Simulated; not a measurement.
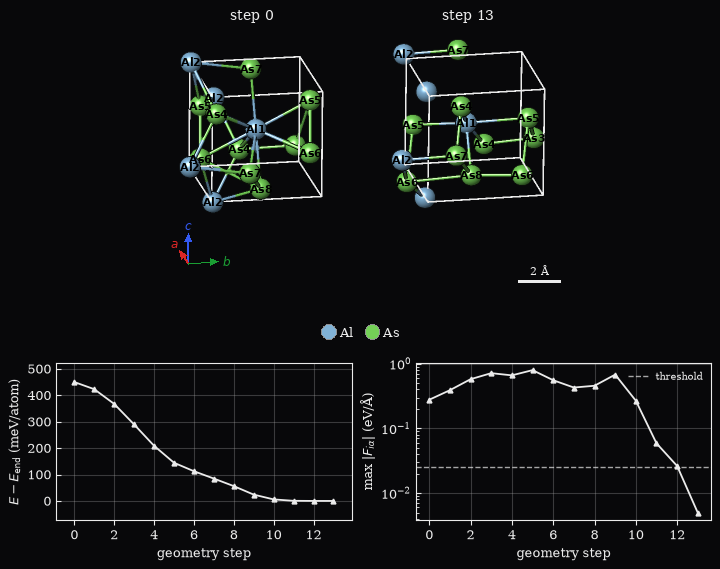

First and last geometry of a relaxation of solid AlAs₃ (a generated structure, set up in P1) (coarse preliminary run), with the history of the run. Style: ball-and-stick. Shown: the cell of the calculation, reduced to other axes, from a free direction. Lengths and directions refer to the drawn axes.

Level of theory: DFT PBE, scalar-relativistic, plane waves, PAW. Set-up: plane-wave cutoff 420 eV; k-point mesh 4 × 4 × 4; occupations gaussian; smearing width 0.2 eV; no spin polarisation; cell and atoms relaxed; force threshold 0.025 eV/Å; at most 60 steps.

Question: Did the run converge, and what did it change?

Answer: The run was cut off at its time limit before the program reported convergence, but its last step already meets the force threshold: the largest component is 0.0049 eV/Å against 0.025 eV/Å. The pressure is within 0.03 GPa of its target. As4 moves most relative to the cell: 1.34 Å roughly along [−1 3 1]. Largest moves by element: As 1.34 Å, Al 0.71 Å. Cell: a 5.246 → 5.426 Å (+3.4 %), b 5.367 → 5.638 Å (+5.0 %), c 5.391 → 5.428 Å (+0.7 %), α 90.9° → 90.0°, β 92.5° → 91.3°, γ 90.7° → 90.0°. Volume +9.5 %. Some distances before and after: As4–As6 3.178 → 5.017 Å, As4–As6 (another image) 3.230 → 4.947 Å, As5–As7 3.235 → 4.787 Å, As5–As7 (another image) 3.259 → 4.667 Å. New near contacts form, among them: As4–As7 (3.25 → 2.47 Å), As6–As8 (3.15 → 2.47 Å). Among the angles between lasting bonds that change: Al1–As4–As3 61.3° → 94.1°, Al2–As6–As5 66.1° → 90.4°, As4–Al1–As8 67.4° → 90.4°. The space group (tolerance 0.01 Å) goes from P1 (No. 1) to Aem2 (No. 39). Over 13 geometry steps the energy falls by 450 meV per atom. The largest force component goes from 0.28 to 0.0049 eV/Å. The pressure goes from 0.58 to 0.03 GPa.

```
step  E − E(0), meV/atom  largest force component, eV/Å  pressure, GPa  volume, Å³/atom
   0                0.00                         0.2774           0.58           18.950
   1              -27.06                         0.3897          -0.40           19.202
   2              -82.79                         0.5765           1.65           18.876
   3             -160.57                         0.7148           0.88           19.277
   4             -241.17                         0.6613           1.36           19.537
   5             -305.44                         0.7960           0.43           20.100
   6             -337.48                         0.5563           0.25           20.160
   7             -365.35                         0.4285          -0.25           20.296
   8             -393.86                         0.4566           0.80           20.198
   9             -426.07                         0.6791           0.43           20.357
  10             -444.17                         0.2682           0.21           20.570
  11             -449.49                         0.0588          -0.02           20.724
  12             -449.92                         0.0262           0.04           20.745
  13             -449.98                         0.0049           0.03           20.751
```

Timing: the PBE cell relaxation behind this (8 atoms in its input) was stopped at its time limit after 9.9 min of wall time on one thread of Arm Neoverse V1, with a peak memory of 0.51 GiB. The command was `dft run input.yaml --threads 1 --pin off --max-ram 2560MiB --backend cpu --events-out ev --progress --plain --runs-dir out`. The host was shared, and the program was a development build.
